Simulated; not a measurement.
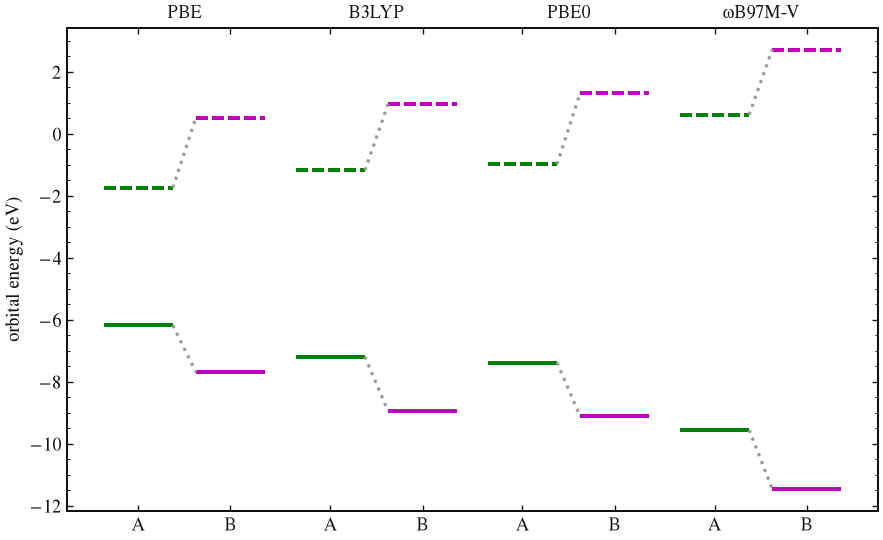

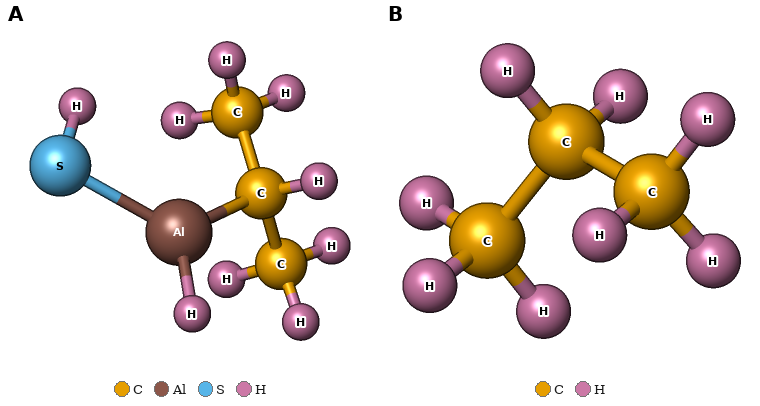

One change: A, C₃H₉AlS (SMILES C[CH](C)[AlH][SH]), becomes B, C₃H₈ (SMILES CCC). AlH₂S (bound through Al) on C is replaced by H. HOMO (solid) and LUMO (dashed) computed in def2-TZVPP at PBE0-D4/def2-TZVP geometries, both minima by their frequencies, gas phase. Empty levels above zero depend strongly on the basis.

What does the change do to HOMO and LUMO?

Answer. PBE: the HOMO falls by 1.52 eV, the LUMO rises by 2.27 eV, and the separation goes from 4.44 to 8.22 eV. B3LYP: the HOMO falls by 1.76 eV, the LUMO rises by 2.13 eV, and the separation goes from 6.01 to 9.91 eV. PBE0: the HOMO falls by 1.73 eV, the LUMO rises by 2.29 eV, and the separation goes from 6.40 to 10.42 eV. ωB97M-V: the HOMO falls by 1.91 eV, the LUMO rises by 2.10 eV, and the separation goes from 10.17 to 14.17 eV.

Do the functionals agree on the effect?

Answer. They agree on the direction for both levels; the HOMO shift lies between −1.91 and −1.52 eV and the LUMO shift between 2.10 and 2.29 eV, while the separations themselves differ by up to 6.0 eV between functionals.

Caveats: one conformer of each flexible molecule.
